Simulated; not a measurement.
**C2H6AlN (charge −1): single-point calculation**

System: C2H6AlN, charge −1, multiplicity 3.
Method: UKS PBEsol-d3bj/cc-pVTZ.

The geometry comes from this level: PBE0-D4/def2-TZVP.

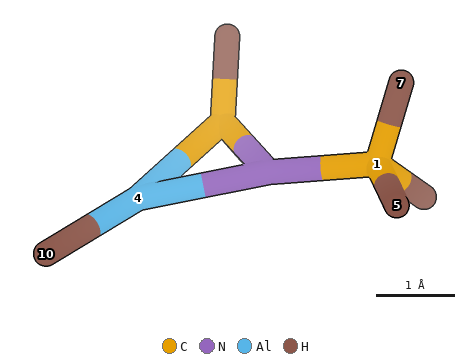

**Figure 1.** The structure (stick view, seen at an oblique angle; atoms are numbered from 1 in the order of the input). Sticks mark near contacts. Bond lengths as drawn: Al–C 1.92 Å, Al–H 1.57 Å, Al–N 1.72 Å, C–H 1.09 to 1.10 Å and C–N 1.42 to 1.50 Å.

### The input
```yaml
crystal:
  periodic: [false, false, false]
  atoms:
    - {symbol: C, position_ang: [-1.301474, 0.407431, -0.334307]}
    - {symbol: N, position_ang: [0.071132, 0.032142, -0.311605]}
    - {symbol: C, position_ang: [0.728840, -0.370378, 0.976908]}
    - {symbol: Al, position_ang: [1.713053, -0.349723, -0.666837]}
    - {symbol: H, position_ang: [-1.608513, 0.667323, -1.350815]}
    - {symbol: H, position_ang: [-1.951151, -0.407195, 0.017447]}
    - {symbol: H, position_ang: [-1.495510, 1.276976, 0.310417]}
    - {symbol: H, position_ang: [0.790638, 0.427290, 1.725316]}
    - {symbol: H, position_ang: [0.327682, -1.285253, 1.426661]}
    - {symbol: H, position_ang: [2.808303, -0.449713, -1.790186]}
basis:
  gaussian: {orbitals: cc-pVTZ, point_charges: [{charge: 1.00, position_ang: [7.337, -0.515, -0.987]}]}
total_charge: -1
magnetization: {spin_polarized: true, initial_magnetization: 2}
hamiltonian: {xc: {name: PBEsol}, dispersion: d3bj}
scf: {lower_state_search: light}
```

Run on 2 threads of Arm Neoverse V2, 23 GiB of memory available, shared host.

Launched with:
```bash
dft run in.yaml --threads 2 --pin off --events-out ev --progress --plain --max-ram 4352MiB
```

### Log
```
Error: a molecule whose nuclei and cores have a total charge of 38 cannot have a net charge of -1 together with 2 unpaired electrons
```

### Outcome

| quantity | value |
| --- | --- |
| outcome | refused by the program |

### What went wrong

The input was spoiled on purpose: the charge and multiplicity don't fit the number of electrons. The program refused the input: “a molecule whose nuclei and cores have a total charge of 38 cannot have a net charge of -1 together with 2 unpaired electrons”

Timing: the run behind this (10 atoms in its input) lasted 0.05 s of wall time on 2 threads of Arm Neoverse V2. The machine was shared, so the time is rough. The program was a development build.
